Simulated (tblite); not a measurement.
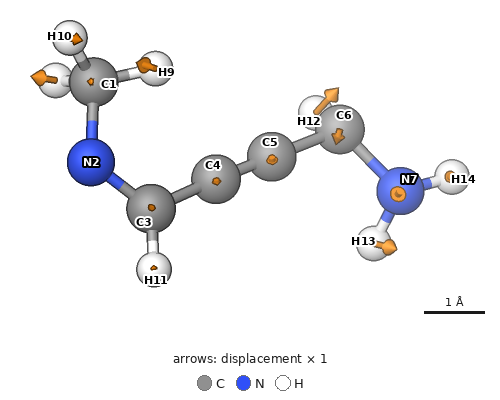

A relaxation of C₅H₇N₂ (multiplicity 2). The starting structure is drawn; orange arrows show the displacements, at their true length. The two geometries are superimposed by the best rigid fit.

A ball-and-stick model, seen at a tilt.

Level of theory: tblite, GFN2-xTB geometry optimisation, gas phase. 

Question: Which element moves most?

Answer: Hydrogen: up to 0.72 Å, against 0.42 Å for nitrogen.

Question: Describe the change and its energy.

Answer: The energy falls by 152.6 kJ/mol in 104 geometry steps. The largest move after the best rigid fit is that of an H atom, 0.72 Å. Largest moves by element: H 0.72 Å, N 0.42 Å, C 0.30 Å. Among the contacts that change: C–C 1.481 → 1.350 Å, C–N 1.448 → 1.373 Å, C–C 1.445 → 1.387 Å, C–H 1.138 → 1.093 Å. Among the angles between lasting bonds that change: C–C–H 106.8° → 120.5°, C–C–N 110.0° → 123.1°, C–N–H 108.1° → 116.8°. Groups turn about C–N by about 20°.

Run time: the GFN2-xTB geometry optimisation behind this (14 atoms in its input) took 0.42 s on one thread of Arm Neoverse V2, with a peak memory of 0.18 GiB. The host was shared with other jobs, which can slow a run.
